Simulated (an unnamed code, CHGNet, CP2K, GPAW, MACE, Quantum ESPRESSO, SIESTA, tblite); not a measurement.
# Σ7 (111) twist boundary in a Au-Pd solid solution (84 atoms) in SIESTA

Aim: run Σ7 (111) twist boundary in a Au-Pd solid solution (84 atoms) in SIESTA and see how near its forces come to a plane-wave reference.

Main program and level: SIESTA 5.4.2; the method is named at each step.

In doubt: a PseudoDojo file used here is known to give poor structures and forces (steps 2, 3), which bears on pressures, cells, forces and phonons.

## Step 1: Set-up

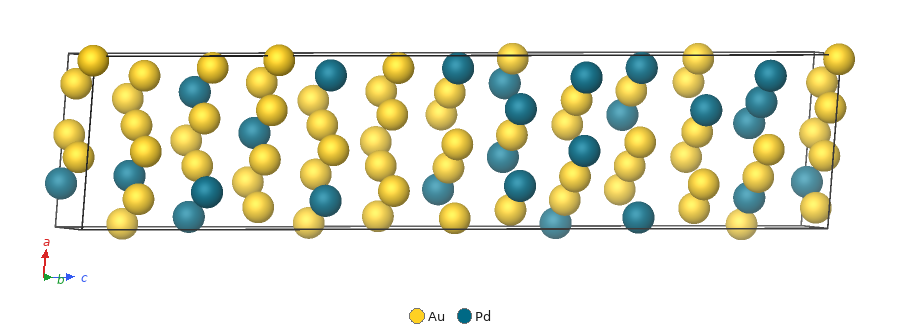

Start, viewed from the side, with the c axis across the page; gold yellow, palladium blue. Some periodic images of atoms are drawn too.

The cell holds 84 atoms: 59 Au and 25 Pd. Its edges and angles: a = 7.524 Å, b = 7.524 Å, c = 28.003 Å, α = 90.0°, β = 90.0°, γ = 60.0°. Fcc Au lattice (a = 4.0215 Å, the value set for the mixture); two grains turned against each other by 81.79 deg about [111]; 1 x 1 coincidence cells, 2 lattice periods a grain, two boundaries a cell, upper grain shifted by [0.175, 0.709] of the boundary cell and opened by 0.1 Å, one atom of each pair nearer than 1.848 Å removed; 25 of 84 Au sites given to Pd at random (lattice constant by Vegard's rule between Au and Pd); annealed from 600 K for 3 ps and minimised with a classical potential (one cell length free). Then every atom was moved at random, 0.02 Å r.m.s. a Cartesian component. Regions: lower grain, 42 atoms (34 Au and 8 Pd); upper grain, 42 atoms (17 Pd and 25 Au). The structure's axis is c.

The yardstick, on the same geometry:

```
method                 : Kohn-Sham DFT, PBE, SSSP efficiency 1.3.0 pseudopotentials, plane waves (Quantum ESPRESSO 7.5); sssp-pbe-1.3.0-efficiency, cutoffs 45/360 Ry, Γ point
r.m.s. force component : 0.2175 eV/Å
longest force          : 0.8053 eV/Å
pressure               : 10.06 GPa
time                   : 8.6 min on 4 MPI ranks of Arm Neoverse V1, shared host
CPU time               : 34 min
```

## Step 2: PBE, DZP, shift 0.01 Ry, mesh 300 Ry

Method: Kohn-Sham DFT, PBE, PseudoDojo 0.4.1 norm-conserving pseudopotentials (converted to PSML), numerical atomic orbitals (DZP), diagonalisation.

The .psml files are PseudoDojo norm-conserving potentials that we converted to this format, checked against plane waves on the same files for H, C, O, Si, Ge and Ca alone.

Contents of input.fdf:

```
SystemLabel cell
NumberOfAtoms 84
NumberOfSpecies 2
%block ChemicalSpeciesLabel
  1 79 Au
  2 46 Pd
%endblock ChemicalSpeciesLabel
LatticeConstant 1.0 Ang
%block LatticeVectors
  7.52354 0.00000 0.00000
  3.76177 6.51557 0.00000
  0.00000 0.00000 28.00341
%endblock LatticeVectors
PAO.BasisSize DZP
PAO.EnergyShift 0.01 Ry
XC.Functional GGA
XC.Authors PBE
MeshCutoff 300 Ry
%block kgrid_Monkhorst_Pack
  1 0 0 0.0
  0 1 0 0.0
  0 0 1 0.0
%endblock kgrid_Monkhorst_Pack
SolutionMethod diagon
OccupationFunction FD
ElectronicTemperature 580 K
SCF.Mixer.Method Pulay
SCF.Mixer.Weight 0.05
SCF.Mixer.History 8
SCF.Mix Hamiltonian
MaxSCFIterations 300
SCF.DM.Tolerance 1e-04
SCF.H.Tolerance 1.0e-3 eV
WriteForces T
Write.HirshfeldPop T
Write.VoronoiPop T
Write.DM F
Write.H F
XML.Write F
AtomicCoordinatesFormat Fractional
%block AtomicCoordinatesAndAtomicSpecies
  0.53443 0.25479 0.00002 1
  0.73895 0.01459 0.08349 1
  0.11201 0.54988 0.99813 1
  0.17151 0.73198 0.08233 1
  0.25318 0.11831 0.99892 2
  0.29909 0.31022 0.08305 2
  0.35877 0.48982 0.16635 1
  0.49807 0.06112 0.16436 1
  0.54407 0.25710 0.24813 2
  0.72557 0.01747 0.33234 1
  0.69249 0.82687 0.99754 1
  0.83190 0.39063 0.99923 1
  0.88033 0.58761 0.08293 1
  0.92814 0.77645 0.16673 1
  0.97385 0.96766 0.99911 1
  0.02049 0.15870 0.08377 1
  0.06280 0.35032 0.16528 2
  0.12021 0.54374 0.25047 1
  0.16034 0.73896 0.33312 2
  0.25798 0.11249 0.24952 1
  0.30513 0.31057 0.33264 1
  0.35691 0.50494 0.41194 1
  0.48773 0.07129 0.41843 1
  0.41319 0.68363 0.99943 1
  0.44843 0.88370 0.08181 1
  0.59213 0.44436 0.08240 1
  0.63394 0.63540 0.16602 1
  0.68391 0.83366 0.24843 1
  0.77993 0.21180 0.16553 2
  0.83609 0.39510 0.24778 1
  0.88047 0.59322 0.33264 2
  0.92485 0.78533 0.41557 1
  0.97407 0.97429 0.24817 1
  0.02359 0.16735 0.33333 1
  0.06411 0.35949 0.41856 1
  0.21405 0.92646 0.16650 2
  0.39694 0.68255 0.24958 1
  0.45339 0.87289 0.33365 1
  0.59124 0.44604 0.33148 1
  0.65336 0.62878 0.41772 1
  0.78185 0.19705 0.41596 1
  0.21877 0.92369 0.41713 1
  0.91980 0.59928 0.50238 2
  0.34501 0.44554 0.50508 1
  0.10468 0.64865 0.58530 1
  0.77474 0.32724 0.50337 1
  0.53372 0.50861 0.58453 1
  0.29695 0.70089 0.66655 1
  0.21580 0.15902 0.50377 2
  0.97100 0.35791 0.58325 1
  0.73499 0.55149 0.66620 1
  0.64437 0.02861 0.50514 1
  0.40215 0.20748 0.58551 2
  0.15740 0.40876 0.66568 1
  0.92000 0.59786 0.74861 2
  0.06030 0.88818 0.50278 1
[... 24 atom lines left out ...]
  0.49379 0.74403 0.74888 1
  0.67902 0.79322 0.83242 2
  0.45409 0.97399 0.91388 1
  0.87724 0.83205 0.91396 2
%endblock AtomicCoordinatesAndAtomicSpecies
```

Started as:

```console
OMP_NUM_THREADS=1 mpirun -np 4 siesta < input.fdf > output.txt
```

The log of the run:

```text
Version         : 5.4.2
reinit: System Name:
reinit: System Label: cell
initatom: Reading input for the pseudopotentials and atomic orbitals ----------
Species number:   1 Atomic number:   79 Label: Au
Species number:   2 Atomic number:   46 Label: Pd
Ground state valence configuration (from tables):   6s01  6p00  5d10  5f00
Ground state valence configuration (from tables):   5s01  5p00  4d09  4f00
---- Processing specs for species: Au
GGA--PBE XC_GGA_X_PBE--XC_GGA_C_PBE pb
Semicore shell(s) with  8 electrons included in the valence for Au
---- Processing specs for species: Pd
GGA--PBE XC_GGA_X_PBE--XC_GGA_C_PBE pb
Semicore shell(s) with  8 electrons included in the valence for Pd
Semicore shell(s): 5s 5p
Fallback to non-perturbative polarization scheme for Au
Please see the manual if this is not desired in principle
Semicore shell(s): 4s 4p
Fallback to non-perturbative polarization scheme for Pd
Please see the manual if this is not desired in principle
Pd pseudopotential only contains V_ls up to l=2 -- lmxkb reset.
Using PAO.SplitTailNorm
%block ChemicalSpeciesLabel
    1   79 Au                      # Species index, atomic number, species label
    2   46 Pd                      # Species index, atomic number, species label
%endblock ChemicalSpeciesLabel
%block PAO.Basis                 # Define Basis set
Au                    5                    # Species label, number of l-shells
 n=5   0   1                         # n, l, Nzeta
   2.437
   1.000
 n=6   0   2                         # n, l, Nzeta
   6.130      4.444
   1.000      1.000
 n=5   1   1                         # n, l, Nzeta
   2.867
[...]
4.668      3.122
[...]
Pd                    5                    # Species label, number of l-shells
[...]
n=5   1   1                         # n, l, Nzeta
   7.504
   1.000
 n=4   2   2                         # n, l, Nzeta
   4.908      3.224
   1.000      1.000
%endblock PAO.Basis
coor:   Atomic-coordinates input format  =     Fractional
siesta: System type = bulk
initatomlists: Number of atoms, orbitals, and projectors:     84  1596  1925
siesta: ******************** Simulation parameters ****************************
Total number of electrons:  1571.000000
Total ionic charge:  1571.000000
 Kpoints in:            1 . Kpoints trimmed:            1
siesta: k-grid: Number of k-points = 1
siesta: k-points from Monkhorst-Pack grid
siesta: k-cutoff (effective) =     3.762 Ang
siesta: k-point supercell and displacements
siesta: k-grid:     1     0     0      0.000
siesta: k-grid:     0     1     0      0.000
siesta: k-grid:     0     0     1      0.000
                     ====================================
                        Single-point calculation
                     ====================================
outcell: Unit cell vectors (Ang):
        7.523540    0.000000    0.000000
        3.761770    6.515570    0.000000
        0.000000    0.000000   28.003410
outcell: Cell vector modules (Ang)   :    7.523540    7.523534   28.003410
outcell: Cell angles (23,13,12) (deg):     90.0000     90.0000     60.0000
outcell: Cell volume (Ang**3)        :   1372.7314
Gamma-point calculation with interaction between periodic images
Gamma-point calculation with interaction between periodic images
Some features might not work optimally:
Some features might not work optimally:
e.g. DM initialization from atomic data
e.g. DM initialization from atomic data
new_DM -- step:     1
Initializing Density Matrix...
Attempting to read DM from file... Failed...
DM filled with atomic data:
InitMesh: MESH = 72 x 72 x 300 = 1555200
InitMesh: Mesh cutoff (required, used) =   300.000   317.192 Ry
stepf: Fermi-Dirac step function
        iscf     Eharris(eV)        E_KS(eV)     FreeEng(eV)     dDmax    Ef(eV) dHmax(eV)
   scf:    1  -324472.817522  -328215.891212  -328216.546434  1.806004 -0.279230118.766070
   scf:    2  -271249.526872  -312241.020027  -312241.429575  3.289664  1.014060496.488175
   scf:    3  -331373.900927  -329138.418451  -329139.154674  3.331257 -0.944221 78.848634
   scf:    4  -327999.814129  -329047.811745  -329048.530685  0.451725 -1.102783104.083261
   scf:    5  -328942.541834  -329488.234067  -329489.044566  0.533744 -1.318744 46.196910
   scf:    6  -329620.760812  -329697.143449  -329698.188427  0.340821 -1.513635 31.077673
[...]
scf:   46  -329989.149962  -329989.149945  -329990.184741  0.000034 -2.834385  0.001817
   scf:   47  -329989.149939  -329989.149942  -329990.184741  0.000015 -2.834441  0.000944
SCF Convergence by DM+H criterion
max |DM_out - DM_in|         :     0.0000147023
max |H_out - H_in|      (eV) :     0.0009438207
SCF cycle converged after 47 iterations
Using DM_out to compute the final energy and forces
siesta: E_KS(eV) =          -329989.1499
siesta: E_KS - E_eggbox =   -329989.1499
siesta: Atomic forces (eV/Ang):
     1   -0.239483   -0.002445    0.725039
     2   -0.079774    0.212616   -0.193712
     3    0.105579   -0.069291    0.632947
[...]
83   -0.159457    0.370295    0.255642
    84    0.146861    0.062521   -0.011260
----------------------------------------
   Tot   -0.039998    0.005797    0.001448
----------------------------------------
   Max    0.784159
   Res    0.255778    sqrt( Sum f_i^2 / 3N )
----------------------------------------
   Max    0.784159    constrained
Stress tensor Voigt[x,y,z,yz,xz,xy] (kbar):     -129.02     -129.94      -35.65        0.12        0.51        1.56
(Free)E + p*V (eV/cell)  -329906.0445
Target enthalpy (eV/cell)  -329990.1847
siesta: Program's energy decomposition (eV):
siesta: Ebs     =    -51545.359707
siesta: Eions   =    423622.319481
siesta: Ena     =     43194.493789
siesta: Ekin    =     99131.247186
siesta: Enl     =      4834.480610
siesta: DEna    =      2592.143149
siesta: DUscf   =       101.455662
siesta: Ex      =    -52959.489605
siesta: Ec      =     -3261.161252
siesta: Exc     =    -56220.650856
siesta: Eharris =   -329989.149939
siesta: Etot    =   -329989.149942
siesta: FreeEng =   -329990.184741
siesta: Final energy (eV):
siesta:  Band Struct. =  -51545.359707
siesta:       Kinetic =   99131.247186
siesta:       Hartree =   59571.410753
siesta:         Exch. =  -52959.489605
siesta:         Corr. =   -3261.161252
siesta:   Exch.-corr. =  -56220.650856
siesta:  Ion-electron = -227876.633251
siesta:       Ion-ion = -204594.523774
siesta:         Total = -329989.149942
siesta:         Fermi =      -2.834441
siesta: Stress tensor (static) (eV/Ang**3):
siesta:    -0.080527    0.000976    0.000317
siesta:     0.000975   -0.081101    0.000078
siesta:     0.000317    0.000078   -0.022254
siesta: Cell volume =       1372.731401 Ang**3
siesta: Pressure (static):
siesta:                Solid            Molecule  Units
siesta:           0.00066758          0.00064313  Ry/Bohr**3
siesta:           0.06129405          0.05904964  eV/Ang**3
siesta:          98.20390158         94.60795641  kBar
    Orbital volume contribution        =          56.267583 eV
    (Free)E + p_basis*V_orbitals       =     -329933.917158 eV
    (Free)Eharris+ p_basis*V_orbitals  =     -329933.917155 eV
Hirshfeld Atomic Populations:
Atom #   charge [q] valence [e]  Species
     1     0.154730   18.845270  Au
     2     0.078248   18.921752  Au
     3     0.154280   18.845720  Au
[...]
5    -0.408022   18.408022  Pd
     6    -0.394950   18.394950  Pd
[...]
9    -0.429145   18.429145  Pd
[...]
--------------------
 Total    -0.000145
Voronoi Atomic Populations:
Atom #   charge [q] valence [e]  Species
[...]
81     0.182954   18.817046  Au
    82    -0.303755   18.303755  Pd
    83     0.234465   18.765535  Au
    84    -0.303432   18.303432  Pd
--------------------
 Total    -0.000146
```

Banners, paths, timers and routine set-up lines are dropped from the logs unmarked, and long logs keep their key lines alone; longer cuts are marked.

Numbers from this run, and their distance from the reference:

| Property | Result |
| --- | --- |
| r.m.s. force component | 0.2558 eV/Å |
| r.m.s. difference of force components | 46.9 meV/Å |
| longest difference of force vectors | 143 meV/Å |
| force difference over r.m.s. force | 21.57 % |
| slope of forces against the reference's | 1.168 |
| correlation of force components | 0.9934 |
| pressure | 9.82 GPa |
| pressure difference | -0.2419 GPa |

Length of the force difference by element (eV/Å):

```tsv
element	atoms	mean	most
Au	59	0.083	0.14
Pd	25	0.059	0.10
```

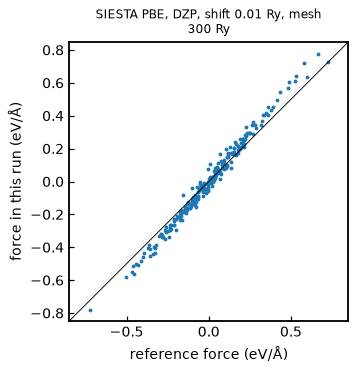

Force components against those of the reference; the line marks equality.

Local excerpt of 13 atoms (numbers count through the whole input) about Au50, whose charge lies farthest from its element's mean; x, y, z are measured from there.

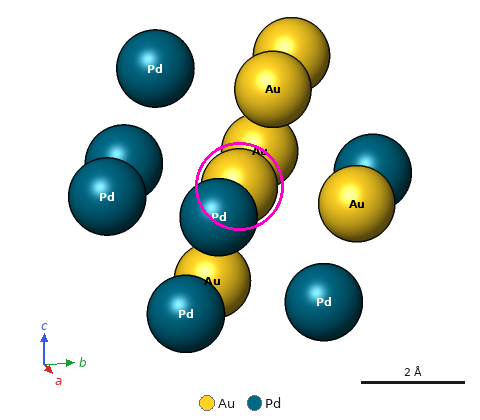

The atoms of the table, within 2.9 Å (arrows a, b, c point along x, y, z); some may hide others; the central atom is ringed.

```tsv
atom	x	y	z	distance (Å)	bonds	Hirshfeld charge (e)	Fx	Fy	Fz (eV/Å)
Au50	0.00	0.00	0.00	0.00	12	0.27	0.11	-0.19	0.17
Au46	-1.59	-0.20	-2.24	2.75	11	0.13	0.35	-0.13	0.01
Pd61	0.50	-2.74	0.06	2.78	12	-0.24	0.20	-0.23	0.15
Pd49	1.09	-1.30	-2.23	2.80	12	-0.36	-0.18	0.28	-0.41
Pd43	0.52	1.57	-2.26	2.81	12	-0.40	0.10	0.07	-0.43
Pd67	-0.54	2.77	0.02	2.82	12	-0.25	-0.21	0.34	0.20
Au54	1.59	0.33	2.31	2.82	12	0.21	-0.04	-0.13	0.29
Au45	2.10	1.89	0.06	2.83	12	0.24	0.05	0.17	-0.13
Pd57	-2.17	-1.84	0.06	2.84	12	-0.27	0.17	0.03	0.18
Au51	-1.05	1.26	2.32	2.84	12	0.20	-0.29	0.05	-0.10
Pd62	-0.54	-1.56	2.32	2.85	12	-0.28	-0.17	0.09	-0.04
Pd53	2.68	-0.98	0.06	2.85	12	-0.27	-0.18	0.11	0.05
Au47	-2.72	0.98	0.04	2.89	12	0.17	0.04	-0.26	0.44
```

Forces lie 22 % from the reference's.

## Step 3: PBE, SZP, shift 0.01 Ry, mesh 300 Ry

Method: Kohn-Sham DFT, PBE, PseudoDojo 0.4.1 norm-conserving pseudopotentials (converted to PSML), numerical atomic orbitals (SZP), diagonalisation.

Edit input.fdf of step 2 so:

```diff
@@ -13,3 +13,3 @@
 %endblock LatticeVectors
-PAO.BasisSize DZP
+PAO.BasisSize SZP
 PAO.EnergyShift 0.01 Ry
```

Started as:

```console
OMP_NUM_THREADS=1 mpirun -np 2 siesta < input.fdf > output.txt
```

The log of the run:

```text
Version         : 5.4.2
reinit: System Name:
reinit: System Label: cell
initatom: Reading input for the pseudopotentials and atomic orbitals ----------
Species number:   1 Atomic number:   79 Label: Au
Species number:   2 Atomic number:   46 Label: Pd
Ground state valence configuration (from tables):   6s01  6p00  5d10  5f00
[... lines left out ...]
        iscf     Eharris(eV)        E_KS(eV)     FreeEng(eV)     dDmax    Ef(eV) dHmax(eV)
[... lines left out ...]
SCF Convergence by DM+H criterion
[... lines left out ...]
SCF cycle converged after 42 iterations
[... lines left out ...]
   Max    0.893500
[... lines left out ...]
   Max    0.893500    constrained
Stress tensor Voigt[x,y,z,yz,xz,xy] (kbar):      -49.45      -48.21       47.78        0.07        0.74        1.52
[... lines left out ...]
siesta: FreeEng =   -329965.171870
[... lines left out ...]
siesta:         Fermi =      -2.994992
[... lines left out ...]
siesta:           0.01037562          0.00839689  eV/Ang**3
siesta:          16.62357466         13.45329934  kBar
    Orbital volume contribution        =          46.919906 eV
    (Free)E + p_basis*V_orbitals       =     -329918.251964 eV
    (Free)Eharris+ p_basis*V_orbitals  =     -329918.251901 eV
Hirshfeld Atomic Populations:
Atom #   charge [q] valence [e]  Species
     1     0.164922   18.835078  Au
     2     0.087827   18.912173  Au
     3     0.165307   18.834693  Au
[...]
5    -0.438344   18.438344  Pd
     6    -0.425679   18.425679  Pd
[...]
9    -0.459805   18.459805  Pd
[...]
--------------------
 Total    -0.000069
Voronoi Atomic Populations:
Atom #   charge [q] valence [e]  Species
[...]
81     0.199491   18.800509  Au
    82    -0.332814   18.332814  Pd
    83     0.252050   18.747950  Au
    84    -0.336027   18.336027  Pd
--------------------
 Total    -0.000070
```

Compared with the plane-wave run:

* r.m.s. force component: 0.2576 eV/Å
* r.m.s. difference of force components: 67.57 meV/Å
* longest difference of force vectors: 242.1 meV/Å
* force difference over r.m.s. force: 31.07 %
* slope of forces against the reference's: 1.153
* correlation of force components: 0.9736
* pressure: 1.662 GPa
* pressure difference: -8.4 GPa

This is a coarse setting, run to see what it loses.

Against the first run (22 %), the force difference from the reference is 31 %, with 1092 basis functions against 1596: the smaller basis costs accuracy.

[end of part 1 of 2]

[Also dropped from logs without a mark: logging warnings of Python, and SIESTA's first energy breakdown and zero terms.]

[Logs are printed without paths, hosts, clocks, repeated set-up lines and the standing remarks that a program may print on its own settings, such as how far it seeks lower states.]

[Hosts, paths, dates, database ids (printed as entryN), source tags and the programs' standing remarks are cut or masked in the printed files.]
